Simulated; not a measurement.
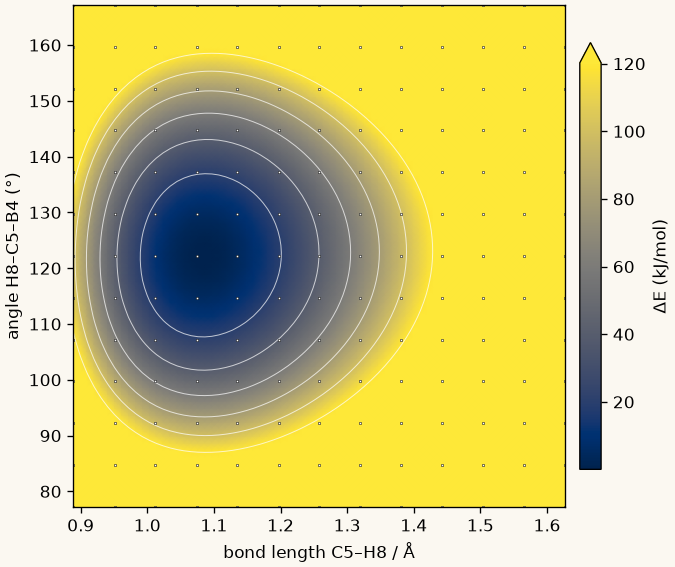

CH₂B₂ClFO, SMILES FB(Cl)B1CO1. First axis: bond length C5–H8. Second axis: angle H8–C5–B4. Nothing is relaxed (all other coordinates rigid). Grid: 13 × 13 points. Points are written as (first, second). Energies are in kJ/mol, from the relaxed molecule at the same level. The reference is spin-restricted, which grows unreliable where a bond is stretched far. These are results of an electronic-structure code, RHF/def2-SVP, not measurements.

Drawn: a smooth colour map with a few white contour lines, dots at the grid points, one colour for all values above the top of the scale. Between grid points the surface is interpolated.

Estimate the position of the minimum and the force constants in these coordinates.

The interpolated minimum is at bond length C5–H8 ≈ 1.085 Å, angle H8–C5–B4 ≈ 122.2°. The curvatures there are about 38 eV/Å² and 6.3 eV/rad², with a cross term of about −0.3 eV/(Å·rad). Round the minimum the two coordinates are nearly uncoupled. (1 eV is 96.5 kJ/mol.)

Run time: the run behind this (8 atoms in its input) needed 5.5 min of wall time on one thread of Arm Neoverse V2. Command: `dft run input.yaml --threads 1 --pin off --max-ram 2560MiB --backend cpu --events-out ev --progress --plain --runs-dir out`. The host was shared, and the program was a development build.
